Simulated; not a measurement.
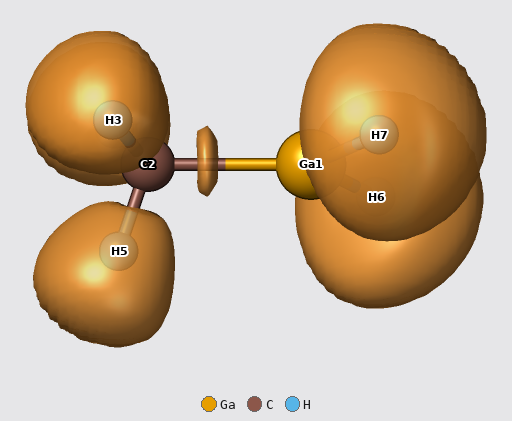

Figure. CH₅Ga. Isosurface of the ELF at 0.85 (orange), seen from one side. Only the valence region is drawn (cores and ρ < 0.01 e/Å³ removed).

Theory: RKS PBE/def2-SVP.

The calculation's input:

```
crystal:
  periodic: [false, false, false]
  atoms:
    - { symbol: Ga, position_ang: [0.0, 0.0, 0.0] }
    - { symbol: C, position_ang: [0.0, 0.0, 1.98] }
    - { symbol: H, position_ang: [-0.9996, -0.3092, 2.3505] }
    - { symbol: H, position_ang: [0.7676, -0.7111, 2.3505] }
    - { symbol: H, position_ang: [0.232, 1.0203, 2.3505] }
    - { symbol: H, position_ang: [1.3596, 0.0, -0.785] }
    - { symbol: H, position_ang: [-1.3596, 0.0, -0.785] }
basis:
  gaussian: { orbitals: def2-SVP }
hamiltonian:
  xc: pbe
relax:
  f_tol: 0.02
  max_steps: 40
output:
  orbitals: {}
```

Run with:

```sh
dft run input.yaml --threads 1 --pin off --max-ram 2048MiB --backend cpu --events-out ev --progress --plain --runs-dir out
```

The fields are those of the relaxed geometry.

**Describe the localisation domains.**

The surface consists of five regions around hydrogen nuclei and one lobe of the valence shell of C pointing towards Ga (polar bonds).

Values along some short contacts:
C–Ga (1.98 Å): the ELF peaks at about 0.95 in the valence shell of C, 0.7 Å from its nucleus, and is about 0.55 at the midpoint. C–H (1.11 Å): the ELF climbs to about 1 towards the hydrogen, as it does in any bond to H; an ordinary covalent bond to hydrogen.

The PBE/def2-SVP relaxation behind this (7 atoms in its input) took 6.6 s of wall time on one thread of Arm Neoverse V2, with a peak memory of 0.12 GiB. The host was shared, and the program was a development build.
